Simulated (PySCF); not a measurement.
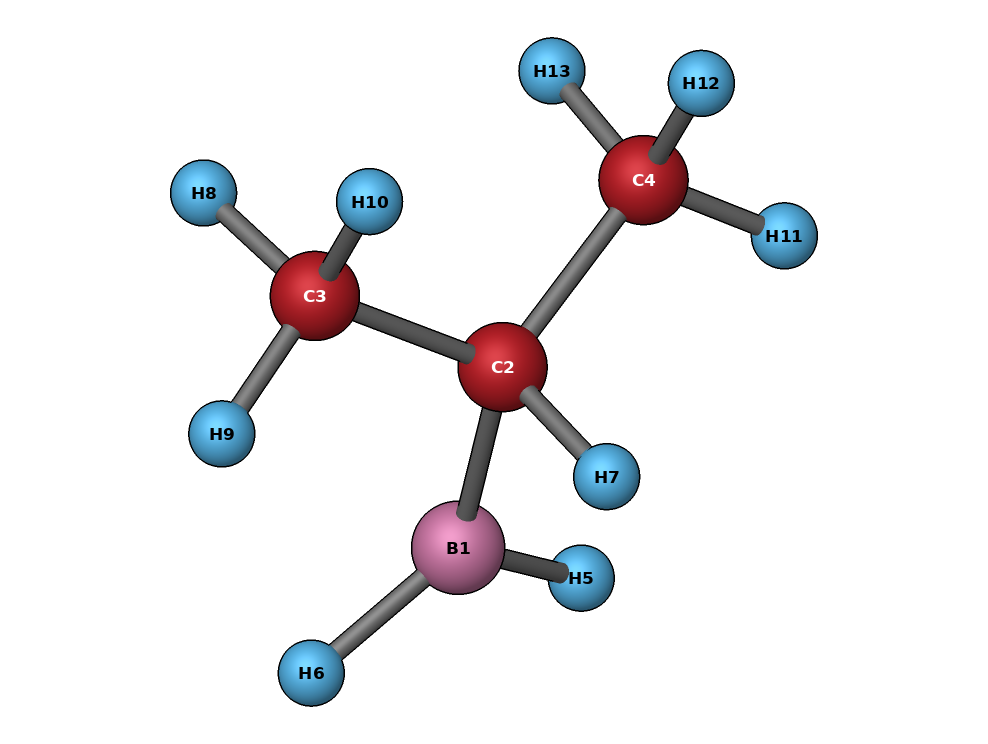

The questions are on IAO charges. The geometry was computed by an optimisation with PBE0-D3(BJ)/def2-SVP. No frequency run is at hand to confirm it as a minimum. Method: PBE0/6-31G, gas phase (PySCF 2.14.0).

Which atom carries the highest charge (most positive or least negative)?

H7 (0.17 e).

And the lowest?

C3, C4 (−0.42 e).

Give the IAO charges atom by atom.

| atom | value (e) |
| --- | --- |
| B1 | 0.04 |
| C2 | −0.23 |
| C3 | −0.42 |
| C4 | −0.42 |
| H5 | 0.01 |
| H6 | 0.01 |
| H7 | 0.17 |
| H8 | 0.14 |
| H9 | 0.14 |
| H10 | 0.14 |
| H11 | 0.14 |
| H12 | 0.14 |
| H13 | 0.14 |

Run time: the PBE0/6-31G NMR shielding run behind this (13 atoms in its input) took 2.9 s (wall time) on one thread of Arm Neoverse V2, with a peak memory of 0.39 GiB. The host was shared, so the time is rough.
